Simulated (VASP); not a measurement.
# Ge in VASP: how settings move the PBE single point, part 2 of 2

VASP 6.6.1, plane waves, PAW; reference level PBE. The steps go on from the part before.

## 5. Variant 3

Input file INCAR:

```
ENCUT = 520.000000
SIGMA = 0.020000
GGA = PE
PREC = Accurate
IBRION = -1
ISIF = 2
ISMEAR = -1
NBANDS = 21
NELM = 120
NSW = 0
LASPH = .TRUE.
LCHARG = .FALSE.
LWAVE = .FALSE.
LREAL = .FALSE.
EDIFF = 1e-09
```

Input file KPOINTS:

```
KPOINTS created by Atomic Simulation Environment
0
Gamma
8 8 8
0 0 0
```

Input file POSCAR:

```
Ge
 1.0000000000000000
     0.0000000000000000    2.8368735120999999    2.9503484526000001
     2.8368735120999999    0.0000000000000000    2.9503484526000001
     2.8368735120999999    2.8368735120999999    0.0000000000000000
 Ge
   2
Cartesian
  0.0000000000000000  0.0000000000000000  0.0000000000000000
  1.4184367560500000  1.4184367560500000  1.4751742263000001
```

The run is started by

```console
> mpirun -np 1 vasp_std
```

Standard output, without the iteration lines:

```text
POSCAR found type information on POSCAR Ge
 POSCAR found :  1 types and       2 ions
 LDA part: xc-table for (Slater+PW92), standard interpolation
 POSCAR, INCAR and KPOINTS ok, starting setup
 FFT: planning ... GRIDC
 FFT: planning ... GRID_SOFT
 FFT: planning ... GRID
 WAVECAR not read
 entering main loop
```

OSZICAR:

```text
N       E                     dE             d eps       ncg     rms          rms(c)
DAV:   1     0.187984549136E+03    0.18798E+03   -0.14771E+04  2751   0.360E+03
DAV:   2     0.184166962228E+02   -0.16957E+03   -0.16436E+03  2498   0.614E+02
DAV:   3    -0.817455426553E+01   -0.26591E+02   -0.26410E+02  2843   0.143E+02
DAV:   4    -0.907364815206E+01   -0.89909E+00   -0.89862E+00  2798   0.306E+01
DAV:   5    -0.908887191040E+01   -0.15224E-01   -0.15223E-01  2843   0.438E+00    0.300E+00
DAV:   6    -0.903969475992E+01    0.49177E-01   -0.19694E-02  2969   0.148E+00    0.178E+00
DAV:   7    -0.901346906512E+01    0.26226E-01   -0.42525E-02  2692   0.196E+00    0.145E-01
DAV:   8    -0.901514975473E+01   -0.16807E-02   -0.59323E-03  2813   0.999E-01    0.404E-02
DAV:   9    -0.901529506179E+01   -0.14531E-03   -0.23139E-04  2844   0.220E-01    0.156E-02
DAV:  10    -0.901532510169E+01   -0.30040E-04   -0.51771E-05  3030   0.720E-02    0.561E-03
DAV:  11    -0.901532731514E+01   -0.22134E-05   -0.74815E-06  3195   0.460E-02    0.165E-03
DAV:  12    -0.901532725651E+01    0.58626E-07   -0.55318E-07  3288   0.146E-02    0.429E-04
DAV:  13    -0.901532720905E+01    0.47458E-07   -0.43678E-08  2841   0.179E-03    0.175E-04
DAV:  14    -0.901532720196E+01    0.70950E-08   -0.16475E-09  2396   0.431E-04    0.278E-05
DAV:  15    -0.901532720715E+01   -0.51950E-08   -0.89502E-11  1604   0.115E-04    0.643E-06
DAV:  16    -0.901532720866E+01   -0.15089E-08   -0.29883E-11  1374   0.660E-05    0.474E-06
DAV:  17    -0.901532720821E+01    0.45566E-09   -0.43500E-12  1339   0.387E-05
   1 F= -.90153272E+01 E0= -.90152360E+01  d E =-.182475E-03
```

OUTCAR, selected sections:

```text
k-points           NKPTS =     59   k-points in BZ     NKDIM =     59   number of bands    NBANDS=     21

   NELECT =      28.0000    total number of electrons

   dimension x,y,z NGX =    30 NGY =   30 NGZ =   30
   dimension x,y,z NGXF=    60 NGYF=   60 NGZF=   60

  energy-cutoff  :      520.00
  volume of cell :       47.49
      direct lattice vectors                 reciprocal lattice vectors
     0.000000000  2.836873512  2.950348453    -0.176250368  0.176250368  0.169471508
     2.836873512  0.000000000  2.950348453     0.176250368 -0.176250368  0.169471508
     2.836873512  2.836873512  0.000000000     0.176250368  0.176250368 -0.169471508

 k-points in reciprocal lattice and weights: KPOINTS created by Atomic Simulation Env
   0.00000000  0.00000000  0.00000000       0.002
   0.12500000 -0.00000000  0.00000000       0.016
   0.25000000 -0.00000000  0.00000000       0.016
   0.37500000  0.00000000  0.00000000       0.016
   0.50000000 -0.00000000  0.00000000       0.008
   0.12500000  0.12500000  0.00000000       0.004
   0.25000000  0.12500000  0.00000000       0.016
   0.37500000  0.12500000  0.00000000       0.016
[... 51 more k-points ...]

 E-fermi :   4.5371

 k-point     1 :       0.0000    0.0000    0.0000
  band No.  band energies     occupation
      1     -20.2133      2.00000
      2     -20.2133      2.00000
      3     -20.2060      2.00000
      4     -20.1792      2.00000
      5     -20.1776      2.00000
      6     -20.0030      2.00000
      7     -19.9888      2.00000
      8     -19.9880      2.00000
      9     -19.9880      2.00000
     10     -19.9784      2.00000
     11      -7.8735      2.00000
     12       4.1337      2.00000
     13       4.3381      1.99990
     14       4.6446      0.00919
     15       4.6446      0.00919
     16       7.0180      0.00000
     17       7.0180      0.00000
     18       7.2074      0.00000
     19      10.8577      0.00000
     20      13.4808      0.00000
     21      14.2814      0.00000

 k-point     2 :       0.1250   -0.0000    0.0000
  band No.  band energies     occupation
      1     -20.2205      2.00000
      2     -20.2160      2.00000
      3     -20.2083      2.00000
      4     -20.1686      2.00000
      5     -20.1681      2.00000
      6     -20.0089      2.00000
      7     -20.0053      2.00000
      8     -19.9920      2.00000
      9     -19.9732      2.00000
     10     -19.9727      2.00000
     11      -7.6918      2.00000
     12       2.1039      2.00000
     13       4.1179      2.00000
     14       4.3412      1.99989
     15       5.3695      0.00000
     16       7.4535      0.00000
     17       7.5009      0.00000
     18       7.9421      0.00000
     19      11.7481      0.00000
     20      12.7517      0.00000
     21      13.3184      0.00000

[... the tables of k-points 3 to 59 left out ...]

  Total        0.3828286      0.3828286     -0.4485724      0.0000000      0.0000000      0.0000000
  in kB       12.9161081     12.9161081    -15.1342141      0.0000000      0.0000000      0.0000000
  external PRESSURE =       3.5660007 kB  Pullay stress =       0.0000000 kB

 POSITION                                       TOTAL-FORCE (eV/Angst)
 -----------------------------------------------------------------------------------
      0.00000      0.00000      0.00000         0.000000      0.000000     -0.000000
      1.41844      1.41844      1.47517        -0.000000     -0.000000      0.000000
 -----------------------------------------------------------------------------------
    total drift:                                0.000000     -0.000000      0.000000

  FREE ENERGIE OF THE ION-ELECTRON SYSTEM (eV)
  ---------------------------------------------------
  free  energy   TOTEN  =        -9.0153272082 eV

  energy  without entropy=       -9.0151447332  energy(sigma->0) =       -9.01523597
```

Run time: 50 s. Hardware: 1 MPI rank of Intel Xeon Platinum 8488C, shared host; peak memory 0.19 GiB.

Changed: EDIFF = 1e-09. The run ends normally. Against the reference the energy moves by less than 0.1 meV/atom.

## 6. Variant 4

Input file INCAR:

```
ENCUT = 520.000000
SIGMA = 0.020000
EDIFF = 1.00e-07
GGA = PE
PREC = Accurate
IBRION = -1
ISIF = 2
ISMEAR = -1
NBANDS = 21
NSW = 0
LASPH = .TRUE.
LCHARG = .FALSE.
LWAVE = .FALSE.
LREAL = .FALSE.
NELM = 90
IMIX = 1
AMIX = 2.0
BMIX = 0.0001
```

Input file KPOINTS:

```
KPOINTS created by Atomic Simulation Environment
0
Gamma
8 8 8
0 0 0
```

Input file POSCAR:

```
Ge
 1.0000000000000000
     0.0000000000000000    2.8368735120999999    2.9503484526000001
     2.8368735120999999    0.0000000000000000    2.9503484526000001
     2.8368735120999999    2.8368735120999999    0.0000000000000000
 Ge
   2
Cartesian
  0.0000000000000000  0.0000000000000000  0.0000000000000000
  1.4184367560500000  1.4184367560500000  1.4751742263000001
```

The run is started by

```console
> mpirun -np 1 vasp_std
```

Printed to the terminal (iteration lines stand in OSZICAR):

```text
POSCAR found type information on POSCAR Ge
 POSCAR found :  1 types and       2 ions
 LDA part: xc-table for (Slater+PW92), standard interpolation
 POSCAR, INCAR and KPOINTS ok, starting setup
 FFT: planning ... GRIDC
 FFT: planning ... GRID_SOFT
 FFT: planning ... GRID
 WAVECAR not read
 entering main loop
 -----------------------------------------------------------------------------
|                                                                             |
|     EEEEEEE  RRRRRR   RRRRRR   OOOOOOO  RRRRRR      ###     ###     ###     |
|     E        R     R  R     R  O     O  R     R     ###     ###     ###     |
|     E        R     R  R     R  O     O  R     R     ###     ###     ###     |
|     EEEEE    RRRRRR   RRRRRR   O     O  RRRRRR       #       #       #      |
|     E        R   R    R   R    O     O  R   R                               |
|     E        R    R   R    R   O     O  R    R      ###     ###     ###     |
|     EEEEEEE  R     R  R     R  OOOOOOO  R     R     ###     ###     ###     |
|                                                                             |
|     ERROR FEXCP: supplied Exchange-correletion table                        |
|      is too small, maximal index : 5348                                     |
|                                                                             |
|       ---->  I REFUSE TO CONTINUE WITH THIS SICK JOB ... BYE!!! <----       |
|                                                                             |
 -----------------------------------------------------------------------------

1
```

OSZICAR:

```text
N       E                     dE             d eps       ncg     rms          rms(c)
DAV:   1     0.187984549136E+03    0.18798E+03   -0.14771E+04  2751   0.360E+03
DAV:   2     0.184166962228E+02   -0.16957E+03   -0.16436E+03  2498   0.614E+02
DAV:   3    -0.817455426553E+01   -0.26591E+02   -0.26410E+02  2843   0.143E+02
DAV:   4    -0.907364815206E+01   -0.89909E+00   -0.89862E+00  2798   0.306E+01
DAV:   5    -0.908887191040E+01   -0.15224E-01   -0.15223E-01  2843   0.438E+00    0.300E+00
DAV:   6    -0.917973138688E+01   -0.90859E-01   -0.61953E-01  2790   0.787E+00    0.347E+00
DAV:   7    -0.928401601933E+01   -0.10428E+00   -0.10547E+00  3269   0.129E+01    0.418E+00
DAV:   8    -0.962840925337E+01   -0.34439E+00   -0.22680E+00  3264   0.218E+01    0.536E+00
DAV:   9    -0.102219511693E+02   -0.59354E+00   -0.56829E+00  3320   0.392E+01    0.733E+00
DAV:  10    -0.128049358994E+02   -0.25830E+01   -0.21446E+01  3400   0.980E+01    0.110E+01
DAV:  11    -0.246950921002E+02   -0.11890E+02   -0.10763E+02  2843   0.173E+02    0.210E+01
DAV:  12    -0.123165503410E+03   -0.98470E+02   -0.76821E+02  2988   0.980E+02    0.366E+01
DAV:  13    -0.988359850114E+03   -0.86519E+03   -0.73909E+03  3360   0.547E+02    0.174E+02
DAV:  14    -0.126438587324E+05   -0.11655E+05   -0.10969E+05  3212   0.762E+03    0.944E+02
DAV:  15    -0.304344846985E+05   -0.17791E+05   -0.16301E+05  3716   0.367E+03    0.188E+03
DAV:  16    -0.639892423008E+05   -0.33555E+05   -0.30625E+05  3772   0.394E+03    0.339E+03
```

Wall time 50 s (1 MPI rank of Intel Xeon Platinum 8488C, shared host); peak memory 0.19 GiB.

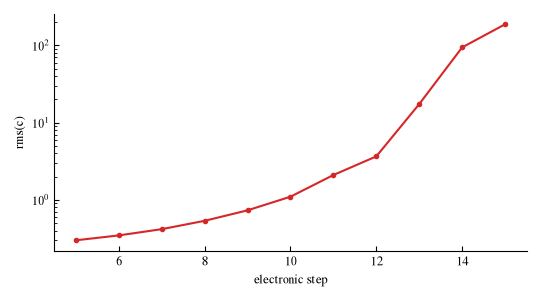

The density residual rms(c) in the last electronic loop.

Changed: IMIX = 1, AMIX = 2, BMIX = 0.0001. VASP stops with an error. Its message: «ERROR FEXCP: supplied Exchange-correletion table is too small, maximal index : 5348 ---->  I REFUSE TO CONTINUE WITH THIS SICK JOB ... BYE!!! <----
»

Linear mixing with AMIX above one overshoots in every step, and BMIX near zero removes the damping of long waves.

Remedy: return to the default Pulay mixing.

## 7. Side by side

The summary covers parts 1 to 2.

| run | changed | ending | energy change (meV/atom) | pressure (GPa) | gap on the mesh (eV; negative: overlap) | electronic steps | time | usable |
| --- | --- | --- | --- | --- | --- | --- | --- | --- |
| ref. | – | converged | 0 | 0.4 | -0.09 | 12 | 52 s | yes |
| 1 | AMIX = 0.6 | converged | 0.0 | 0.4 | -0.09 | 12 | 38 s | yes |
| 2 | METAGGA = MBJ | converged | – | – | 0.20 | 38 | 2.4 min | yes |
| 3 | EDIFF = 1e-09 | converged | 0.0 | 0.4 | -0.09 | 17 | 50 s | yes |
| 4 | IMIX = 1, AMIX = 2, BMIX = 0.0001 | crashed | – | – | – | 16 | 50 s | no |

Of 4 altered inputs, 1 gave no result, 3 gave usable results.
